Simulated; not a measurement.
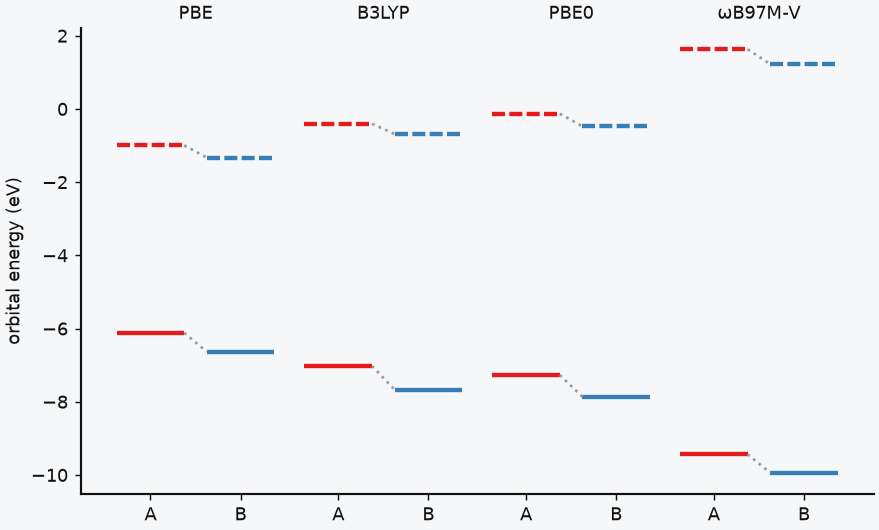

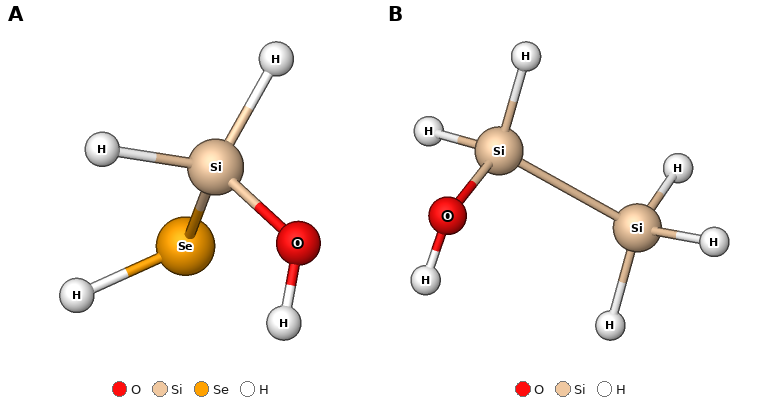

One change: A, SiH₄SeO (SMILES O[SiH2][SeH]), becomes B, Si₂H₆O (SMILES O[SiH2][SiH3]). SeH on Si is replaced by SiH₃. HOMO (solid) and LUMO (dashed) computed in def2-TZVPP at PBE0-D4/def2-TZVP geometries, both minima by their frequencies, gas phase. Empty levels above zero depend strongly on the basis.

> What does the change do to HOMO and LUMO?

PBE: the HOMO falls by 0.52 eV, the LUMO falls by 0.33 eV, and the separation goes from 5.12 to 5.30 eV. B3LYP: the HOMO falls by 0.65 eV, the LUMO falls by 0.28 eV, and the separation goes from 6.62 to 6.98 eV. PBE0: the HOMO falls by 0.59 eV, the LUMO falls by 0.34 eV, and the separation goes from 7.14 to 7.39 eV. ωB97M-V: the HOMO falls by 0.50 eV, the LUMO falls by 0.41 eV, and the separation goes from 11.07 to 11.16 eV.

> Do the functionals agree on the effect?

They agree on the direction for both levels; the HOMO shift lies between −0.65 and −0.50 eV and the LUMO shift between −0.41 and −0.28 eV, while the separations themselves differ by up to 5.9 eV between functionals.
